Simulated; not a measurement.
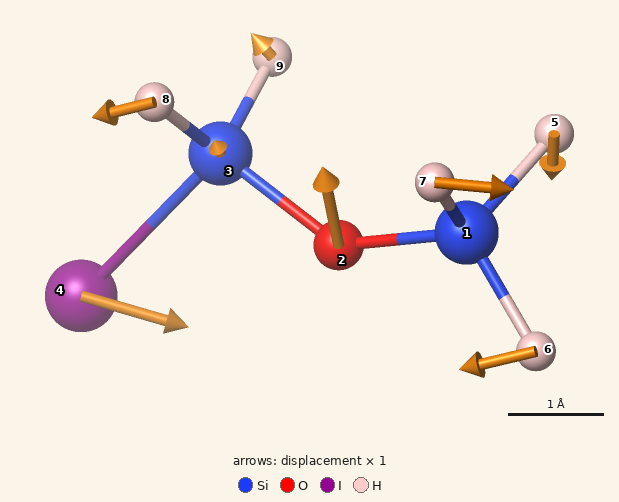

A relaxation of Si$_{2}$H$_{5}$OI. The starting structure is drawn; orange arrows show the displacements, at their true length. The two geometries are superimposed by the best rigid fit.

The picture is a ball-and-stick view, seen at a tilt.

The run was meant to prepare an end point of a later path (torsion) calculation, from a guessed geometry; whether the relaxed structure still is that end point isn't judged here.

The calculation used RKS r2SCAN/def2-mTZVP. Set-up: no spin polarisation; force threshold 0.015 eV/Å; at most 40 steps.

Question: What did the optimiser do to the structure, and how much energy did it gain?

Answer: Over 25 accepted moves (28 points after the start) the energy falls by 5.80 kcal/mol. The largest force component goes from 2 to 0.013 eV/Å. The line search rejected the trial steps at points 12, 17, 24 of the run, counted from 0. The forces were under the threshold at step 5 (counted from 0), but the run went on from there. The largest move after the best rigid fit is that of I4, 1.18 Å. Largest moves by element: I 1.18 Å, O 1.11 Å, H 0.87 Å, Si 0.21 Å. Near-neighbour distances that change, for instance: Si3–H9 1.425 → 1.481 Å, Si3–H8 1.424 → 1.477 Å, Si1–O2 1.610 → 1.657 Å, Si1–H5 1.527 → 1.487 Å. Bond angles that change, for instance: O2–Si3–I4 105.7° → 110.7°, O2–Si1–H6 114.4° → 110.2°, H5–Si1–H7 105.9° → 109.9°. Among other motions, groups turn about O2–Si3 by about 135°, Si1–O2 by about 105°. Cost: 81 s on 2 threads of Intel(R) Xeon(R) Platinum 8488C (Sapphire Rapids), with other jobs on the host, peak memory 0.2 GiB.
